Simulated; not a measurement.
# States layer by layer in Y₂C(OH)₂ MXene bilayer

The density of states of Y₂C(OH)₂ MXene bilayer, projected onto the atoms of each layer (PBEsol-D3(BJ), 18 × 18 k-points in the plane). Symbols along the top name the layers, the dashed line is the valence edge. The brightest or darkest 1 % of values share one colour.

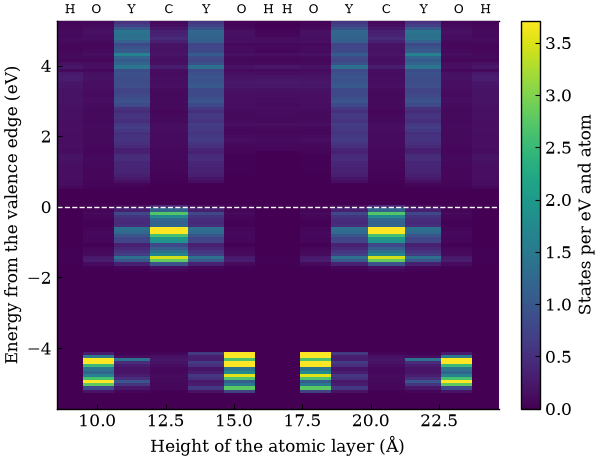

On this mesh of k-points the gap is 0.48 eV, and no layer has states in it. In the top 1 eV of the valence band the C layers at 12.6 and 20.6 Å have the most states per atom (2.01 per eV), in the lowest 1 eV of the conduction band the Y layers at 11.3 and 21.9 Å (0.27). The sheet is a model: the run doesn't tell whether it can be made.

Values given without a source come from calculations.

The run (SCF, bands and DOS, PBEsol-D3(BJ), Y2H2CO2, 14 atoms, k-mesh 18×18×1, cutoff 420 eV) took 76 s on 4 threads of Arm Neoverse V2, shared host.
